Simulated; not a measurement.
# 2H-WS₂ bilayer: electron bands in an electric field

2H-WS₂ bilayer, with a = 3.171 Å in the plane. Calculated with the r²SCAN functional (a plane-wave cutoff of 500 eV and 18 × 18 × 1 k-points). The field stands at right angles to the layer. Each panel has its zero at its own valence-band top.

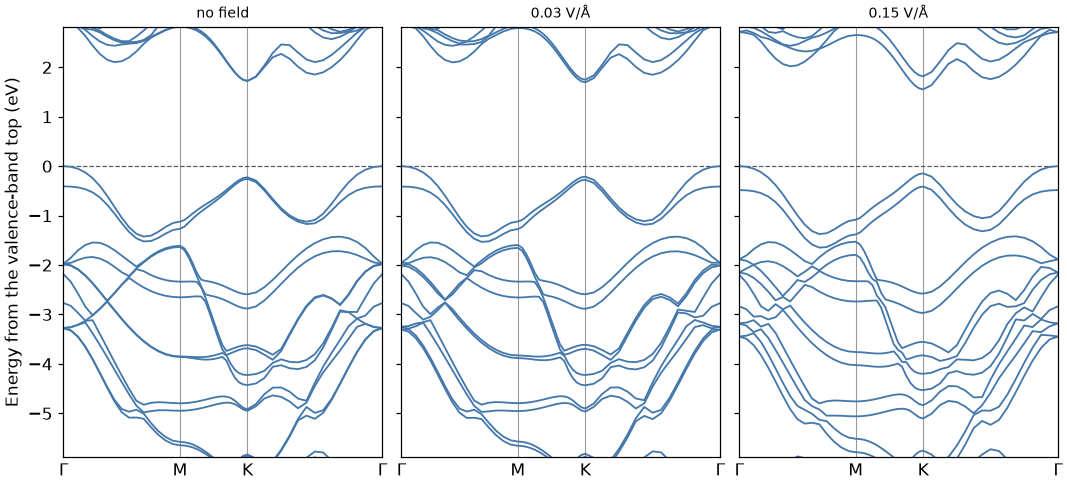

| field | gap on the path (eV) | smallest vertical gap (eV) | valence top | conduction bottom |
| --- | --- | --- | --- | --- |
| no field | 1.72 | 1.95 | Γ | K |
| 0.03 V/Å | 1.70 | 1.91 | Γ | K |
| 0.15 V/Å | 1.55 | 1.70 | Γ | K |

The gap on this path is largest with no field, 1.72 eV, and smallest with 0.15 V/Å, 1.55 eV. Spin–orbit coupling is left out.

Measured cost of the runs behind these results (r2SCAN-D4, WS2, 6 atoms, k-mesh 18×18×1, cutoff 500 eV), all on 4 threads of Arm Neoverse V2, shared host:

| run | runs | wall time |
| --- | --- | --- |
| SCF, bands and DOS | 1 | 37 s |
| SCF and bands | 2 | 30 to 31 s each |
